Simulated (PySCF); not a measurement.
# C3H10AsNSi: NMR shifts, electronic excitations and K edges in gas and solvents, part 2 of 2

PySCF 2.14.0. Atoms count from 0. The steps go on from the part before.

## 7. Excited states and response: CAM-B3LYP/def2-SVPD in chloroform

What the job is given:

```
{"job": {"kind": "uv", "xc": "CAM-B3LYP", "basis": "def2-SVPD", "solvent": "chloroform", "nstates": 6, "ntriplets": 0}, "charge": 0, "multiplicity": 1}
C      0.492805     2.314534     0.735372
C      1.064261     1.135148     0.472169
C      0.918571     0.359017    -0.790622
Si    -0.260286    -1.116345    -0.557099
N      0.247702    -2.309636     0.587639
As    -2.284788    -0.245271     0.314555
H      0.604694     2.797000     1.709373
H     -0.105067     2.840700    -0.016268
H      1.649590     0.651473     1.265280
H      1.889161    -0.047868    -1.126254
H      0.520217     0.985592    -1.606725
H     -0.396464    -1.806024    -1.878429
H      0.954166    -3.000343     0.364223
H      0.200696    -2.124125     1.582427
H     -2.372626     0.824014    -0.769681
H     -3.126718    -1.230909    -0.489887
```

Method: TDDFT CAM-B3LYP/def2-SVPD, vertical, IEF-PCM chloroform (non-equilibrium linear response), core orbitals frozen in the response.

Log:

```text
coarse grid: 59128 points
cycle   1  E = -2699.9722025651  dE = -3.617e-01  |g| = 4.633e-01  |ddm| = 5.740e+00
cycle   2  E = -2699.9814472247  dE = -9.245e-03  |g| = 4.414e-01  |ddm| = 1.469e+00
cycle   3  E = -2700.0217603303  dE = -4.031e-02  |g| = 5.812e-02  |ddm| = 6.183e-01
cycle   4  E = -2700.0224920775  dE = -7.317e-04  |g| = 2.289e-02  |ddm| = 1.310e-01
cycle   5  E = -2700.0226232810  dE = -1.312e-04  |g| = 4.198e-03  |ddm| = 4.248e-02
cycle   6  E = -2700.0226294600  dE = -6.179e-06  |g| = 1.032e-03  |ddm| = 1.359e-02
final grid: 123336 points
cycle   7  E = -2700.0225681321  dE = -2.528e-07  |g| = 9.505e-04  |ddm| = 8.652e-03
cycle   8  E = -2700.0225680754  dE =  5.666e-08  |g| = 1.137e-03  |ddm| = 3.281e-03
cycle   9  E = -2700.0225683965  dE = -3.211e-07  |g| = 7.609e-05  |ddm| = 1.566e-03
cycle  10  E = -2700.0225683987  dE = -2.212e-09  |g| = 3.646e-05  |ddm| = 2.435e-04
cycle  11  E = -2700.0225683994  dE = -6.121e-10  |g| = 9.259e-06  |ddm| = 1.526e-04
converged SCF energy = -2700.0225683994

Static polarisability (au): isotropic 136.084, principal 118.262 136.204 153.787

Singlet excitations
state   eV       nm        f      main configurations
  1   5.9051    210.0   0.03499   H->L 0.86
  2   6.2958    196.9   0.00996   H->L+3 0.51, H-1->L+3 0.11, H->L+2 0.09
  3   6.3363    195.7   0.09957   H->L+1 0.71
  4   6.5744    188.6   0.09543   H-1->L 0.30, H->L+2 0.21, H-2->L 0.20
  5   6.7549    183.5   0.52633   H->L+2 0.40, H-1->L 0.28, H->L+3 0.11
  6   6.9324    178.8   0.10678   H-2->L 0.25, H->L+4 0.14, H->L+5 0.10
```

It took 52 s on 1 thread, shared host.

Key values: HOMO -7.92 eV, LUMO 0.89 eV; lowest singlet 5.91 eV.

## 8. Core excitations: BHandHLYP/def2-SVPD+aug-pcX-1+pcseg-1

Same as in step 7 but for these lines:

```diff
@@ -1,2 +1,2 @@
-{"job": {"kind": "uv", "xc": "CAM-B3LYP", "basis": "def2-SVPD", "solvent": "chloroform", "nstates": 6, "ntriplets": 0}, "charge": 0, "multiplicity": 1}
+{"job": {"kind": "xas", "xc": "BHandHLYP", "basis": {"default": "aug-pcX-1", "H": "pcseg-1", "Si": "def2-SVPD", "As": "def2-SVPD"}}, "charge": 0, "multiplicity": 1}
 C      0.492805     2.314534     0.735372
```

Method: core-valence-separated TDA BHandHLYP/aug-pcX-1 H:pcseg-1 Si:def2-SVPD As:def2-SVPD, K edges, non-relativistic, gas phase.

Log:

```text
coarse grid: 59128 points
cycle   1  E = -2699.9069996205  dE = -3.379e-01  |g| = 4.258e-01  |ddm| = 4.340e+00
cycle   2  E = -2699.9253666317  dE = -1.837e-02  |g| = 3.642e-01  |ddm| = 8.228e-01
cycle   3  E = -2699.9534292251  dE = -2.806e-02  |g| = 5.781e-02  |ddm| = 3.487e-01
cycle   4  E = -2699.9540939093  dE = -6.647e-04  |g| = 2.282e-02  |ddm| = 7.765e-02
cycle   5  E = -2699.9542169312  dE = -1.230e-04  |g| = 4.430e-03  |ddm| = 2.988e-02
cycle   6  E = -2699.9542222470  dE = -5.316e-06  |g| = 1.017e-03  |ddm| = 7.262e-03
final grid: 123336 points
cycle   7  E = -2699.9541857306  dE = -1.123e-07  |g| = 9.859e-04  |ddm| = 5.323e-03
cycle   8  E = -2699.9541856153  dE =  1.153e-07  |g| = 1.219e-03  |ddm| = 2.672e-03
cycle   9  E = -2699.9541859902  dE = -3.748e-07  |g| = 7.389e-05  |ddm| = 1.365e-03
cycle  10  E = -2699.9541859915  dE = -1.375e-09  |g| = 2.062e-05  |ddm| = 1.013e-04
cycle  11  E = -2699.9541859917  dE = -1.701e-10  |g| = 6.365e-06  |ddm| = 5.607e-05
converged SCF energy = -2699.9541859917

C K edge
   eV          f      from atoms
  282.618   0.05602   C0
  282.833   0.06447   C1
  285.153   0.00390   C2
  285.554   0.01380   C2
  285.590   0.00937   C0
  285.807   0.02289   C2
  285.936   0.01259   C1
  286.007   0.02884   C0
  286.264   0.00439   C2
  286.439   0.00667   C2
  286.652   0.00227   C0
  286.824   0.01414   C2
  286.926   0.00385   C0
  287.007   0.00311   C1
  287.057   0.00518   C2
  287.103   0.00377   C0

N K edge
   eV          f      from atoms
  398.880   0.00665   N4
  399.964   0.03168   N4
  400.478   0.01519   N4
  400.840   0.00846   N4
  401.003   0.00661   N4
  401.074   0.01807   N4
  401.476   0.00190   N4
  401.546   0.00079   N4
```

It took 27 s on 1 thread, shared host.

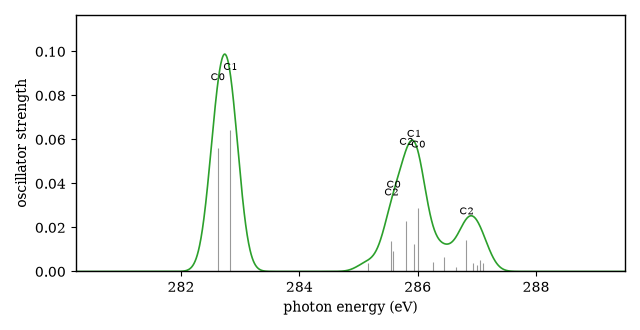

The C K edge. Lines are broadened to a width of 0.40 eV (Gaussian).

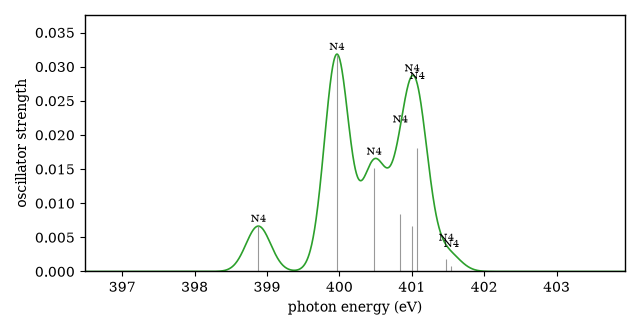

The N K edge. Lines are broadened to a width of 0.40 eV (Gaussian).

## 9. Comparing the runs: NMR shifts

Shifts (ppm) of some atoms, chosen among heavy atoms and hydrogens apart, means over like atoms, with basis size and wall time:

| run | C1 | C0 | C2 | H8 | H12 | N4 | As5 | functions | time |
| --- | --- | --- | --- | --- | --- | --- | --- | --- | --- |
| PBE0/pcSseg-1 in benzene | 143.9 | 122.0 | 34.5 | 6.08 | 0.53 | 16.2 | -29 | 183 | 29 s |
| PBE0/pcSseg-1 in chloroform | 145.0 | 121.8 | 34.7 | 6.14 | 0.65 | 16.7 | -31 | 183 | 26 s |

The continuum's effect on the ground state:

| solvent | ε | polarisation energy (Eh) | μ (D) |
| --- | --- | --- | --- |
| benzene | 2.27 | -0.0033 | 1.98 |
| chloroform | 4.71 | -0.0056 | 2.13 |

## 10. Comparing the runs: electronic excitations

Excitations and ground-state properties, with basis size and wall time:

| run | lowest singlet (eV) | brightest (eV) | f | gap (eV) | α (Å³) | μ (D) | functions | time |
| --- | --- | --- | --- | --- | --- | --- | --- | --- |
| CAM-B3LYP/def2-SVPD | 5.89 | 6.93 | 0.186 | 8.73 | 15.59 | 1.68 | 222 | 64 s |
| CAM-B3LYP/def2-SVPD in benzene | 5.88 | 6.74 | 0.542 | 8.78 | 18.24 | 1.93 | 222 | 51 s |
| CAM-B3LYP/def2-SVPD in chloroform | 5.91 | 6.75 | 0.526 | 8.81 | 20.17 | 2.09 | 222 | 52 s |

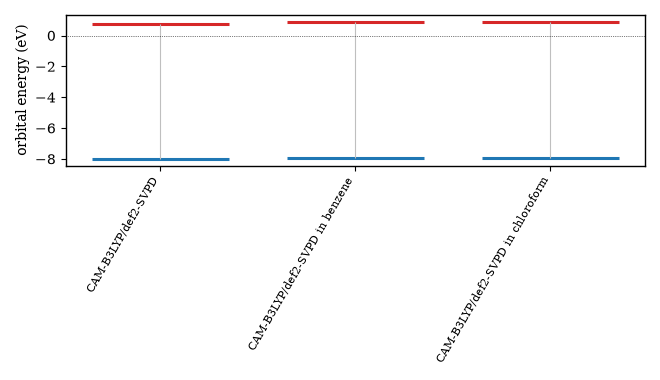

HOMO (blue) and LUMO (red) run by run.

The continuum's effect on the ground state:

| solvent | ε | polarisation energy (Eh) | μ (D) |
| --- | --- | --- | --- |
| benzene | 2.27 | -0.0031 | 1.93 |
| chloroform | 4.71 | -0.0053 | 2.09 |

## 11. Outcome

What follows sums up all 2 parts.

| quantity | value |
| --- | --- |
| point group | C1 |
| rotational constants (main isotopes) | 1.97, 1.34, 0.93 GHz |
| ¹³C shifts against TMS (PBE0/pcSseg-1, benzene) | 143.9, 122.0, 34.5 ppm |
| ¹H shifts against TMS (PBE0/pcSseg-1, benzene, means over atoms taken as alike) | 6.08, 5.37, 5.23, 5.16, 2.04, 1.73, 1.39, 0.53 ppm |
| ²⁹Si shifts against TMS (PBE0/pcSseg-1, benzene) | -3.7 ppm |
| ¹⁵N shifts against NH3 (PBE0/pcSseg-1, benzene) | 16.2 ppm |
| ⁷⁵As shifts against AsH3 (PBE0/pcSseg-1, benzene) | -29 ppm |
| lowest singlet (CAM-B3LYP/def2-SVPD) | 5.89 eV (211 nm), f = 0.014 |
| brightest single state of those computed | state 6, 6.93 eV, f = 0.186 |
| C K edge | first line 282.62 eV, strongest 282.83 eV (f = 0.064) |
| N K edge | first line 398.88 eV, strongest 399.96 eV (f = 0.032) |
| range of the shift of As5 | -31 to -29 ppm |
| range of the lowest singlet | 5.88 to 5.91 eV |

The optimisation took 34 steps and gained 0.178 eV; among the close pairs (by a distance rule), Si3–As5 changed most, from 2.324 to 2.370 Å. C1 (alkene CH) lies farthest downfield among carbon, at 143.9 ppm; the olefinic region. The most deshielded hydrogen is H8 (hydrogen on an alkene CH), at 6.08 ppm: a vinylic proton, deshielded by the sp2 carbon and the C=C anisotropy. The lowest singlet, at 5.89 eV, is HOMO→LUMO 0.84 and is weak; of the 6 states computed, the strongest absorption comes from state 6 at 6.93 eV (the last computed, so partners may be missing). At the C edge the strongest single line lifts a 1s electron of C1 into several orbitals, led by LUMO+1 (weight 0.29), 0.2 eV above the first line. Absolute edge energies from this method are off by several eV; spacings are better. In ppm, As5 moves most: its shift spreads over 2 ppm, from -31 (PBE0/pcSseg-1 in chloroform) to -29 (PBE0/pcSseg-1 in benzene). The continuum holds electrostatics alone: no hydrogen bonds to the solvent, and the gas-phase geometry is kept. The lowest singlet runs from 5.88 eV (CAM-B3LYP/def2-SVPD in benzene) to 5.91 eV (CAM-B3LYP/def2-SVPD in chloroform), while the orbital gap spans 8.73 to 8.81 eV. The lowest state need not be the same one in every run. Spin-orbit coupling is left out, which matters for shieldings and couplings at and beside the heavy atoms.
